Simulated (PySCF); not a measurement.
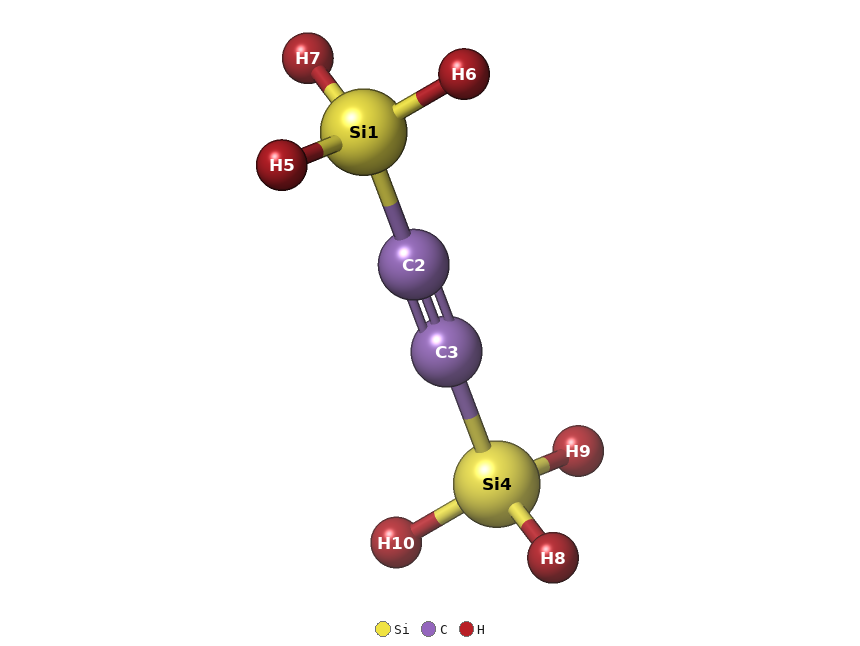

Computed geometry: GFN2-xTB optimisation. No frequency run is at hand to confirm it as a minimum. Method: B3LYP/pcJ-1 indirect spin-spin coupling, non-relativistic, gas phase (PySCF 2.14.0). Isotopes: 13C, 1H, 29Si.

Give the spin–spin coupling constants of these pairs, with the number of bonds between them: Si1/H7, Si1/C2, Si1/H5, Si1/H6, C3/Si4, Si4/H9, Si4/H8, Si4/H10, Si1/C3, C2/Si4, Si1/Si4.

```json
{"pair": "Si1, H7", "bonds apart": "1", "J (Hz)": "−230.4"}
{"pair": "Si1, C2", "bonds apart": "1", "J (Hz)": "−87.7"}
{"pair": "Si1, H5", "bonds apart": "1", "J (Hz)": "−230.4"}
{"pair": "Si1, H6", "bonds apart": "1", "J (Hz)": "−230.3"}
{"pair": "C3, Si4", "bonds apart": "1", "J (Hz)": "−87.7"}
{"pair": "Si4, H9", "bonds apart": "1", "J (Hz)": "−230.5"}
{"pair": "Si4, H8", "bonds apart": "1", "J (Hz)": "−230.5"}
{"pair": "Si4, H10", "bonds apart": "1", "J (Hz)": "−230.4"}
{"pair": "Si1, C3", "bonds apart": "2", "J (Hz)": "−15.5"}
{"pair": "C2, Si4", "bonds apart": "2", "J (Hz)": "−15.5"}
{"pair": "Si1, Si4", "bonds apart": "3", "J (Hz)": "2.4"}
```

The geometry is semi-empirical. Around Si such bond lengths and angles can be off by a tenth of an ångström or more and by several degrees, and values that hang on the shape move with them.

Time and hardware: the B3LYP/pcJ-1 indirect spin-spin coupling run behind this (10 atoms in its input) took 14 s (wall time) on one thread (processor not recorded).
